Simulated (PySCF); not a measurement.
# C$_{4}$H$_{8}$F$_{2}$OSi: what the fields show

Input

```
{"job": {"kind": "nmr", "xc": "PBE0", "basis": "pcSseg-1"}, "charge": 0, "multiplicity": 1}
C      1.903113    -0.272073     0.096554
C      0.735697    -0.636955     1.002155
F      0.945099    -0.072292     2.260863
Si    -0.986479    -0.012291     0.390581
C     -0.896387     1.910701     0.314088
O     -0.949365     2.531788    -0.716915
C     -1.283304    -0.615723    -1.404128
F     -1.058107    -1.976172    -1.500688
H      1.936446     0.801036    -0.080634
H      1.796619    -0.787861    -0.853430
H      2.841307    -0.574741     0.557568
H      0.728312    -1.719013     1.178825
H     -2.027234    -0.432220     1.331034
H     -0.769828     2.453378     1.272280
H     -2.310964    -0.449154    -1.734457
H     -0.612524    -0.139463    -2.125107
```

Run with:

```sh
OMP_NUM_THREADS=1 python probes_run.py task.json out
```

Geometry: GFN2-xTB.

All numbers below come from PySCF, PBE0/pcSseg-1, SCF density, gas phase, non-relativistic.

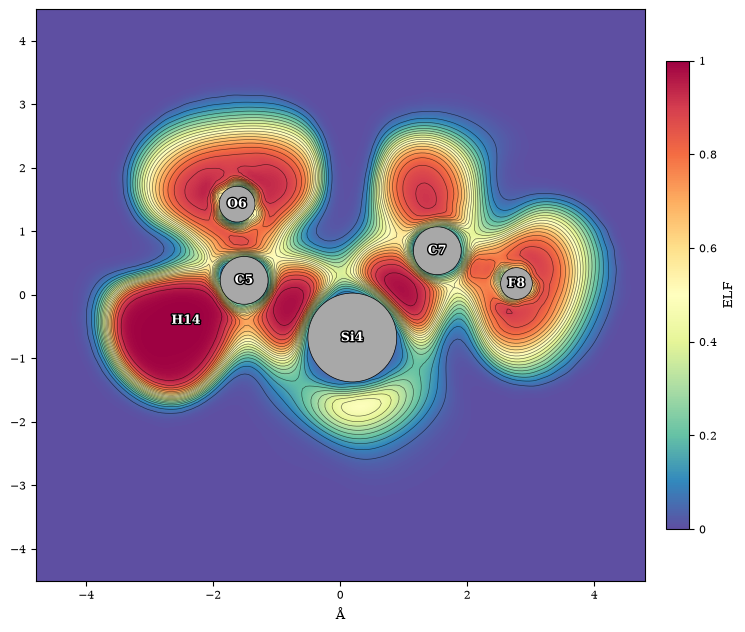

Figure 1. ELF on the plane of atoms Si4, C5 and O6. Grey discs cover the atomic cores.

Describe what can be read from this map.

- Atoms in the plane: Si, C, O, F and H.
- C–O (1.20 Å): the ELF peaks at about 0.85 between the atoms; a multiple bond.
- C–F (1.38 Å): the ELF peaks at about 0.85 between the atoms; a polar covalent bond.
- C–Si (1.92 Å): the ELF peaks at about 1 between the atoms, as expected for localised, covalent bonding.
- C–H (1.11 Å): the ELF climbs to about 1 towards the hydrogen, as it does in any bond to H: an ordinary covalent bond to hydrogen.
- The ELF also peaks beside F8 and O6, away from the bonds: lone-pair regions.

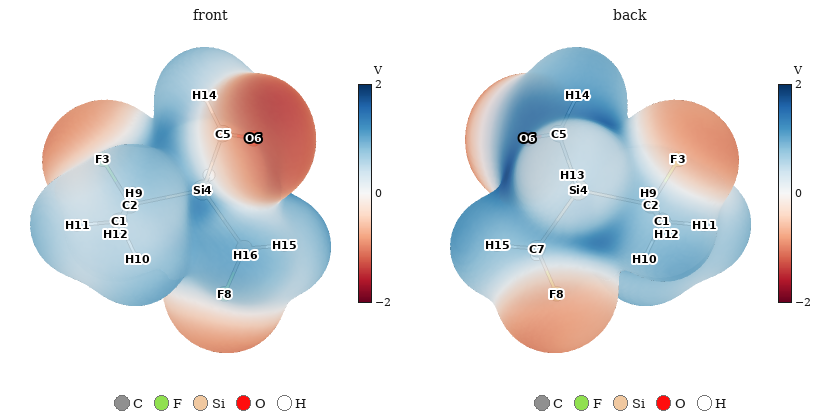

Figure 2. The molecular electrostatic potential painted on the density surface at 0.002 e/bohr³, seen from the front and from behind; the colour scale runs from red (negative) to blue (positive).

Describe the electrostatic potential map.

The most negative region (about −1.3 V) lies over O6, the most positive (about +1.6 V) over Si4. O6 is a likely acceptor of a hydrogen bond.

How polar is the molecule by this calculation?

Its dipole moment is 0.60 D.

Run time: the PBE0/pcSseg-1 NMR shielding run behind this (16 atoms in its input) took 56 s (wall time) on one thread of Arm Neoverse N1, with a peak memory of 0.83 GiB. The host was shared, so the time is rough.
